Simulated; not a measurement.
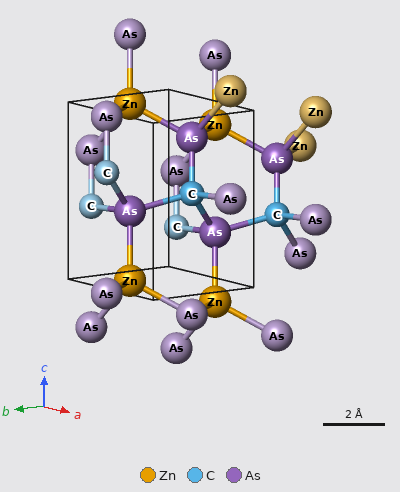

*The structure (ball-and-stick view of the cell of the calculation, repeated 2 × 1 × 1, seen at an oblique angle; neighbours outside the cell are drawn fainter). An atom can appear more than once, as a periodic image.*

Near neighbours in the periodic cell (some may lie outside the picture): Zn has 4 As at 2.34 to 2.42 Å; C has 4 As at 1.96 to 2.19 Å; As has 3 C at 2.19 Å and 1 Zn at 2.42 Å; As has 1 C at 1.96 Å and 3 Zn at 2.34 Å.

## Run report: ZnAs2C, single-point calculation (part 1 of 2)

- system: ZnAs2C (P3m1, 4 atoms in the cell)
- method: DFT, HSE06, plane waves, PAW, no spin polarisation (unnamed code)

The structure was built on a prototype by a generator; it need not be a known phase. The geometry comes from this level: r2SCAN. Figures and captions count atoms from 1; the log counts them from 0 in places.

## The input
```yaml
crystal:
  lattice:
    - [3.5922618382, 0.0, 0.0]
    - [-1.7961309191, 3.1109900089, 0.0]
    - [0.0, 0.0, 6.1809852924]
  atoms:
    - { symbol: Zn, position: [0.3333333333, 0.6666666667, 0.0066982408] }
    - { symbol: C, position: [0.6666666667, 0.3333333333, 0.5142215092] }
    - { symbol: As, position: [0.3333333333, 0.6666666667, 0.3980888488] }
    - { symbol: As, position: [0.6666666667, 0.3333333333, 0.8309914013] }
kpoints:
  mp_grid: { grid: [6, 6, 2] }
hamiltonian:
  xc: hse06
scf:
  occupations: { method: fermi_dirac, width: 0.02 }
  n_extra_bands: 5
output:
  forces: true
  stress: true
  eigenvalues: true
  write_density: true
  write_potential: true
  elf: true
  volumetric_format: npy
```

Launched with:
```bash
dft run input.yaml --threads 4 --pin off --max-ram 3686MiB --backend cpu --events-out ev --progress --plain --runs-dir out
```

## Log
```
Warning: output.stress: scf.convergence.dr2_threshold = 1e-7 eV (the SCF's general default) is looser than the 4e-10 eV advised for a printed stress (1e-10 eV for each atom of the cell: 4). What an SCF threshold leaves in a stress goes as its square root, and in the free energy as the threshold itself, and one threshold admits the most on a small cell: of the crystals measured, under no hybrid functional and no lock of the moments, on runs that ended without the residual-converged pass, on stresses that held no estimate of that error, the worst erred by over 100 MPa in a component at 1e-7 eV an atom and by under 5 at 1e-10. Set scf.convergence.dr2_threshold to 4e-10 eV or tighter. The threshold is an SCF's pass mark: one that does not reach it within its budget of iterations ends unconverged, or closes short of it on a stop that the run arms, and scf.convergence.dr2_threshold's page says what that costs each kind of run
Warning: output.stress: scf.exx.energy_threshold = 1e-6 eV is looser than the 4e-8 eV advised for a stress under a hybrid functional (1e-8 eV for each atom of the cell: 4). Every SCF of the exchange loop can meet its threshold on dr2 while the loop round them stops early: no threshold on dr2 bounds what that leaves in the stress. Set scf.exx.energy_threshold to 4e-8 eV or tighter. The threshold is the loop's pass mark: a loop that does not reach it within its budget of cycles ends unconverged, and scf.exx.energy_threshold's page has the law
scf.n_extra_bands = 5 over 23 filled bands (N_el = 46.0): the run solves 28 bands
Engine: dft, aarch64-unknown-linux-gnu
Pseudopotentials: kind: paw
Pseudopotential: Zn, paw, valence charge 12, recommended cutoff 420 eV (normal), Zn.paw
Pseudopotential: C, paw, valence charge 4, recommended cutoff 420 eV (normal), C.paw
Pseudopotential: As, paw, valence charge 15, recommended cutoff 420 eV (normal), As.paw
Functional definition: HSE06
  parameter a = 0.25
  parameter omega = 0.11/bohr
  exchange = pbe_x - a*pbe_x_sr(omega) + a*exact_x_sr(omega)
  correlation = pbe_c
Crystal: 4 atoms, lattice volume = 69.076 Å³
Basis set: ecut = 420 eV, 1305 PW (Γ), exchange–correlation on 50×50×90 points (8 copies of the dense FFT grid, shifted against one another)
Bands: 28, of which v1, the nominal top of the filled ones, is band 23 counted from 1 (22 counted from 0)
Symmetry: 6 space group operations
Space group: P3m1 (ITA 156), of the structure as read, at distance tolerance 4.1e-5 Å
k-points: 14 of 72 (time reversal used)
Non-local potential: Zn, projectors of the file, l = 0: 2, l = 1: 2, l = 2: 3, l = 3: 1
Non-local potential: C, projectors of the file, l = 0: 2, l = 1: 2, l = 2: 1
Non-local potential: As, projectors of the file, l = 0: 2, l = 1: 2, l = 2: 3, l = 3: 1
PAW form: soft (Blöchl's): semilocal exchange-correlation on the pseudo side does not see the compensation charge
PAW frozen core: Zn, regenerated for the run's functional, and the local potential with it (the file was generated under x = pbe(κ = 0.804, μ = 0.2195149727645171), c = pbe(β = 0.06672455060314922))
PAW frozen core: C, regenerated for the run's functional, and the local potential with it (the file was generated under x = pbe(κ = 0.804, μ = 0.2195149727645171), c = pbe(β = 0.06672455060314922))
PAW frozen core: As, regenerated for the run's functional, and the local potential with it (the file was generated under x = pbe(κ = 0.804, μ = 0.2195149727645171), c = pbe(β = 0.06672455060314922))
PAW one-centre angular grid: Zn, 590 points (default); XC on 64 Gauss nodes
PAW one-centre angular grid: C, 110 points (default); XC on 64 Gauss nodes
PAW one-centre angular grid: As, 590 points (default); XC on 64 Gauss nodes
Initial density: superposition of atomic densities (neutral atoms: chi_scale 0, normalization atom), corrected by the library's trained network
Initial wavefunctions: pseudopotential atomic-orbital guess
Functional: x = pbe(κ = 0.804, μ = 0.2195149727645171), c = pbe(β = 0.06672455060314922), warm-up for x = pbe(κ = 0.804, μ = 0.2195149727645171) + 0.25 (exact − pbe) at short range (hse, ω = 0.20786987370883472 Å⁻¹), c = pbe(β = 0.06672455060314922); HSE06 as pw.x's `hse` composes it (authors' and Libxc's form: `xc: wpbeh`)
SCF iter   1: F=—  HF=-13279.402051 eV  |F-HF|=—  |Δ(HF+E_count)|=         —  Δρ=6.46e-3  dr2=1.09e-1  ethr=1.77e-3  ⟨swp⟩=6.6  Hψ=1592  notcnv=0
preconditioner: auto → Kerker (q_TF=auto, 2.550 Å⁻¹)  [metal: Δε(μ)=0.042 eV  Ē_g=10.067 eV  σ=0.020 eV  W_gap=0.42  n_scr=22 (ndim 8)  ℏωp=22.8 eV  f_vac=0.017  D(μ)=3.12/eV (n_scr^D=22)]
SCF iter   2: F=—  HF=-13279.389126 eV  |F-HF|=—  |Δ(HF+E_count)|=   1.29e-2  Δρ=3.87e-3  dr2=4.68e-2  ethr=2.37e-4  ⟨swp⟩=2.3  Hψ=788  notcnv=0  defer=1
preconditioner: auto → none  [insulator: Δε(μ)=0.097 eV  Ē_g=10.069 eV  σ=0.020 eV  W_gap=0.58  n_scr=22 (ndim 8)  ℏωp=22.8 eV  f_vac=0.018  D(μ)=3.84/eV (n_scr^D=36)]
SCF iter   3: F=—  HF=-13279.399094 eV  |F-HF|=—  |Δ(HF+E_count)|=   9.97e-3  Δρ=7.04e-3  dr2=1.35e-1  ethr=1.02e-4  ⟨swp⟩=4.6  Hψ=1020  notcnv=0  defer=2  recentre
SCF iter   4: F=—  HF=-13279.385027 eV  |F-HF|=—  |Δ(HF+E_count)|=   1.41e-2  Δρ=2.89e-3  dr2=2.23e-2  ethr=1.02e-4  ⟨swp⟩=4.4  Hψ=986  notcnv=0  defer=1
iter 5 solved again at ethr=1.59e-6 eV; its pass at ethr=4.86e-5 eV (dr2=7.32e-4 eV) is discarded
SCF iter   5: F=—  HF=-13279.382493 eV  |F-HF|=—  |Δ(HF+E_count)|=   2.53e-3  Δρ=7.25e-4  dr2=7.10e-4  ethr=1.59e-6  ⟨swp⟩=3.4  Hψ=1686  notcnv=0  defer=1
SCF iter   6: F=—  HF=-13279.382510 eV  |F-HF|=—  |Δ(HF+E_count)|=   1.72e-5  Δρ=2.43e-4  dr2=5.32e-5  ethr=1.54e-6  ⟨swp⟩=3.0  Hψ=783  notcnv=0  defer=1
SCF iter   7: F=—  HF=-13279.382514 eV  |F-HF|=—  |Δ(HF+E_count)|=   4.30e-6  Δρ=1.44e-4  dr2=4.15e-5  ethr=1.16e-7  ⟨swp⟩=4.0  Hψ=915  notcnv=0  defer=1
SCF iter   8: F=—  HF=-13279.382515 eV  |F-HF|=—  |Δ(HF+E_count)|=   2.35e-7  Δρ=8.48e-5  dr2=2.09e-5  ethr=9.02e-8  ⟨swp⟩=2.6  Hψ=731  notcnv=0
SCF iter   9: F=—  HF=-13279.382513 eV  |F-HF|=—  |Δ(HF+E_count)|=   1.39e-6  Δρ=1.30e-5  dr2=9.29e-8  ethr=4.54e-8  ⟨swp⟩=2.0  Hψ=1432  notcnv=0
SCF iter  10: F=—  HF=-13279.382513 eV  |F-HF|=—  |Δ(HF+E_count)|=   8.29e-8  Δρ=5.50e-6  dr2=3.00e-8  ethr=2.02e-10  ⟨swp⟩=4.0  Hψ=1024  notcnv=0
SCF iter  11: F=—  HF=-13279.382513 eV  |F-HF|=—  |Δ(HF+E_count)|=   1.03e-8  Δρ=2.94e-6  dr2=2.55e-8  ethr=6.52e-11  ⟨swp⟩=3.4  Hψ=1007  notcnv=0
SCF iter  12: F=—  HF=-13279.382513 eV  |F-HF|=—  |Δ(HF+E_count)|=   2.23e-9  Δρ=1.18e-6  dr2=2.58e-9  ethr=5.55e-11  ⟨swp⟩=2.0  Hψ=716  notcnv=0
SCF iter  13: F=-13279.382513 eV  HF=-13279.382513 eV  |F-HF|=3.02e-10  |Δ(HF+E_count)|=  2.80e-10  Δρ=4.24e-7  dr2=2.53e-10  ethr=5.60e-12  ⟨swp⟩=2.4  Hψ=726  notcnv=0
SCF 1 converged in 13 iterations: F = -13279.382513 eV  dr2 = 2.53e-10
  greatest PAW one-centre occupation: 0.999 electrons in one spin orbital (limit 2), on the As atom at site 2 (counted from 0), in its partial waves of l = 2
Initial density: handed on by an earlier stage of this run
Initial wavefunctions: those handed on with the density
Functional: x = pbe(κ = 0.804, μ = 0.2195149727645171) + 0.25 (exact − pbe) at short range (hse, ω = 0.20786987370883472 Å⁻¹), c = pbe(β = 0.06672455060314922); HSE06 as pw.x's `hse` composes it (authors' and Libxc's form: `xc: wpbeh`)
Exchange kernel: α = 0.2500, screened, ω = 0.2079 Å⁻¹, Wigner–Seitz truncation, v(0) = 1025.8891 eV·Å³, q-mesh 6×6×2, nearest image of the exchange supercell L = 12.36 Å, pair-density grid 18×18×30, without the augmentation charges, whose exchange is taken in its separable form by FFT convolution over the k-point mesh (sized by the pseudopotential files, 24×24×45 at the most), smooth part of the exact exchange by density-matrix convolution
Frozen-core exchange: fock
iter 1 solved again at ethr=5.41e-4 eV; its pass at ethr=1.00e-1 eV (dr2=2.49e-1 eV) is discarded
SCF iter   1: F=—  HF=-13281.364069 eV  |F-HF|=—  |Δ(HF+E_count)|=         —  Δρ=2.03e-2  dr2=2.69e-1  ethr=5.41e-4  ⟨swp⟩=4.4  Hψ=1723  notcnv=0
preconditioner: auto → Kerker (q_TF=auto, 2.550 Å⁻¹)  [metal: Δε(μ)=0.045 eV  Ē_g=12.217 eV  σ=0.020 eV  W_gap=0.45  n_scr=22 (ndim 8)  ℏωp=22.8 eV  f_vac=0.015  D(μ)=2.84/eV (n_scr^D=22)]
SCF iter   2: F=—  HF=-13281.321274 eV  |F-HF|=—  |Δ(HF+E_count)|=   4.28e-2  Δρ=6.71e-3  dr2=7.39e-2  ethr=5.41e-4  ⟨swp⟩=3.1  Hψ=868  notcnv=0
SCF iter   3: F=—  HF=-13281.305870 eV  |F-HF|=—  |Δ(HF+E_count)|=   1.54e-2  Δρ=4.34e-3  dr2=3.60e-2  ethr=1.59e-4  ⟨swp⟩=3.5  Hψ=849  notcnv=0  defer=1
SCF iter   4: F=—  HF=-13281.297505 eV  |F-HF|=—  |Δ(HF+E_count)|=   8.37e-3  Δρ=1.45e-3  dr2=7.00e-3  ethr=7.77e-5  ⟨swp⟩=3.8  Hψ=886  notcnv=0  defer=2
SCF iter   5: F=—  HF=-13281.296886 eV  |F-HF|=—  |Δ(HF+E_count)|=   6.19e-4  Δρ=1.03e-3  dr2=8.03e-4  ethr=1.50e-5  ⟨swp⟩=3.6  Hψ=969  notcnv=0  defer=2
SCF iter   6: F=—  HF=-13281.296846 eV  |F-HF|=—  |Δ(HF+E_count)|=   4.00e-5  Δρ=3.49e-4  dr2=1.72e-4  ethr=1.60e-6  ⟨swp⟩=3.8  Hψ=855  notcnv=0  defer=2
SCF iter   7: F=—  HF=-13281.296831 eV  |F-HF|=—  |Δ(HF+E_count)|=   1.43e-5  Δρ=2.43e-4  dr2=4.57e-5  ethr=3.69e-7  ⟨swp⟩=3.4  Hψ=896  notcnv=0  defer=2
SCF iter   8: F=-13281.296822 eV  HF=-13281.296825 eV  |F-HF|=3.56e-6  |Δ(HF+E_count)|=   6.01e-6  Δρ=6.78e-5  dr2=6.20e-6  ethr=9.51e-8  ⟨swp⟩=3.1  Hψ=801  notcnv=0  defer=2
SCF 2 stopped early in 8 iterations: F = -13281.296822 eV  dr2 = 6.20e-6
  Residual-converged pass: ⟨swp⟩=4.1  Hψ=1311  notcnv=0  max |occ|·‖R‖ = 6.2e-6 eV (tolerance 6.7e-6 eV)  dr2=5.90e-6  dr2_onsite=1.40e-6  max |Δocc| = 4.0e-9
hybrid outer 1: dexx = +2.471e-2 eV, tail = 1.86e-4 eV
Exchange kernel: α = 0.2500, screened, ω = 0.2079 Å⁻¹, Wigner–Seitz truncation, v(0) = 1025.8891 eV·Å³, q-mesh 6×6×2, nearest image of the exchange supercell L = 12.36 Å, pair-density grid 18×18×30, without the augmentation charges, whose exchange is taken in its separable form by FFT convolution over the k-point mesh (sized by the pseudopotential files, 24×24×45 at the most), smooth part of the exact exchange by density-matrix convolution
Frozen-core exchange: fock
SCF iter   1: F=—  HF=-13281.297187 eV  |F-HF|=—  |Δ(HF+E_count)|=         —  Δρ=1.24e-4  dr2=1.59e-5  ethr=2.02e-6  ⟨swp⟩=4.5  Hψ=867  notcnv=0
preconditioner: auto → none  [insulator: Δε(μ)=0.098 eV  Ē_g=11.892 eV  σ=0.020 eV  W_gap=0.71  n_scr=22 (ndim 8)  ℏωp=22.8 eV  f_vac=0.017  D(μ)=2.56/eV (n_scr^D=22)]
SCF iter   2: F=—  HF=-13281.297191 eV  |F-HF|=—  |Δ(HF+E_count)|=   3.38e-6  Δρ=9.51e-5  dr2=1.47e-5  ethr=3.34e-8  ⟨swp⟩=4.1  Hψ=1070  notcnv=0  defer=1
SCF iter   3: F=—  HF=-13281.297189 eV  |F-HF|=—  |Δ(HF+E_count)|=   1.92e-6  Δρ=4.34e-5  dr2=1.12e-6  ethr=3.07e-8  ⟨swp⟩=3.1  Hψ=771  notcnv=0  defer=1
SCF iter   4: F=—  HF=-13281.297189 eV  |F-HF|=—  |Δ(HF+E_count)|=   1.66e-7  Δρ=1.72e-5  dr2=1.40e-7  ethr=2.38e-9  ⟨swp⟩=3.4  Hψ=811  notcnv=0  defer=3
SCF iter   5: F=—  HF=-13281.297189 eV  |F-HF|=—  |Δ(HF+E_count)|=   3.01e-9  Δρ=4.66e-6  dr2=1.96e-8  ethr=2.88e-10  ⟨swp⟩=4.0  Hψ=1017  notcnv=0  defer=4
SCF iter   6: F=—  HF=-13281.297189 eV  |F-HF|=—  |Δ(HF+E_count)|=   4.46e-9  Δρ=2.25e-6  dr2=5.05e-9  ethr=4.18e-11  ⟨swp⟩=3.4  Hψ=948  notcnv=0  defer=4
SCF iter   7: F=-13281.297189 eV  HF=-13281.297189 eV  |F-HF|=4.62e-10  |Δ(HF+E_count)|=   1.14e-9  Δρ=7.93e-7  dr2=6.70e-10  ethr=1.04e-11  ⟨swp⟩=3.5  Hψ=809  notcnv=0  defer=5
SCF 3 converged in 7 iterations: F = -13281.297189 eV  dr2 = 6.70e-10
  Residual-converged pass: ⟨swp⟩=4.0  Hψ=1175  notcnv=0  max |occ|·‖R‖ = 2.2e-7 eV (tolerance 2.7e-7 eV)  dr2=6.93e-10  dr2_onsite=1.78e-10  max |Δocc| = 2.5e-13
hybrid outer 2: dexx = +2.513e-6 eV, tail = 7.22e-8 eV, Δε = 4.45e-3 eV (about 1.53e-4 eV left of the loop's levels), ΔF = 2.02e-2 eV/Å (tail 3.20e-3)
Exchange kernel: α = 0.2500, screened, ω = 0.2079 Å⁻¹, Wigner–Seitz truncation, v(0) = 1025.8891 eV·Å³, q-mesh 6×6×2, nearest image of the exchange supercell L = 12.36 Å, pair-density grid 18×18×30, without the augmentation charges, whose exchange is taken in its separable form by FFT convolution over the k-point mesh (sized by the pseudopotential files, 24×24×45 at the most), smooth part of the exact exchange by density-matrix convolution
Frozen-core exchange: fock
SCF iter   1: F=—  HF=-13281.297188 eV  |F-HF|=—  |Δ(HF+E_count)|=         —  Δρ=3.36e-6  dr2=4.40e-9  ethr=7.85e-10  ⟨swp⟩=7.1  Hψ=903  notcnv=0
preconditioner: auto → none  [insulator: Δε(μ)=0.096 eV  Ē_g=11.891 eV  σ=0.020 eV  W_gap=0.71  n_scr=22 (ndim 8)  ℏωp=22.8 eV  f_vac=0.017  D(μ)=2.59/eV (n_scr^D=22)]
SCF iter   2: F=-13281.297188 eV  HF=-13281.297188 eV  |F-HF|=1.55e-9  |Δ(HF+E_count)|=   1.47e-9  Δρ=1.17e-6  dr2=1.38e-9  ethr=8.85e-12  ⟨swp⟩=4.2  Hψ=1224  notcnv=0  defer=1
SCF 4 converged in 2 iterations: F = -13281.297188 eV  dr2 = 1.38e-9
  Residual-converged pass: ⟨swp⟩=3.3  Hψ=843  notcnv=0  max |occ|·‖R‖ = 2.5e-7 eV (tolerance 2.7e-7 eV)  dr2=1.38e-9  dr2_onsite=8.63e-10  max |Δocc| = 5.3e-13
```

Timing: the HSE06 single point behind this (4 atoms in its input) took 37 s (wall time) on 4 threads of Arm Neoverse N1, with a peak memory of 1.3 GiB. The host was shared, so the time is rough. The unnamed code was a development build.
